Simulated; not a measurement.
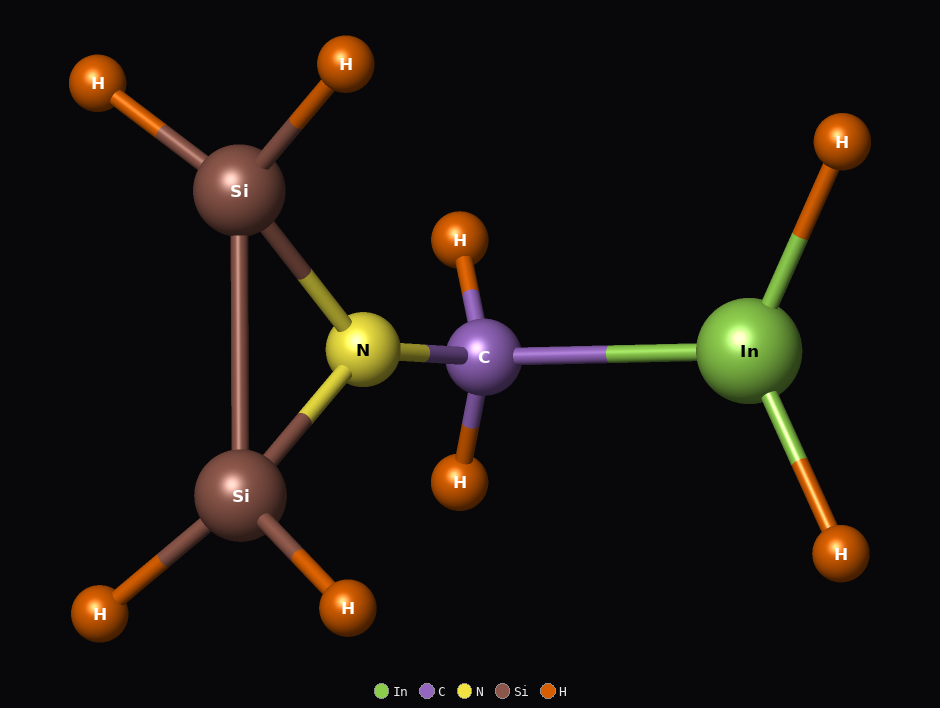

Harmonic vibrations computed with RKS PBE0-D4/def2-TZVP, core potentials on In at a stationary point of the same level.

### Minimum or transition state?

A minimum: no imaginary frequency, and the lowest mode lies at 40 cm⁻¹.

### How many vibrational modes are there, and where do they lie?

33 modes: 40, 47, 98, 164, 231, 317, 414, 438, 479, 497, 542, 575, 608, 618, 647, 649, 704, 787, 798, 977, 983, 1143, 1228, 1238, 1465, 1795, 1796, 2192, 2197, 2199, 2204, 3066, 3127 cm⁻¹.

The PBE0-D4/def2-TZVP vibrational analysis behind this (13 atoms in its input) took 82 s of wall time on one NVIDIA H100 GPU, with 2 threads of AMD EPYC 7R13. The host and GPU were shared, and the program was a development build.
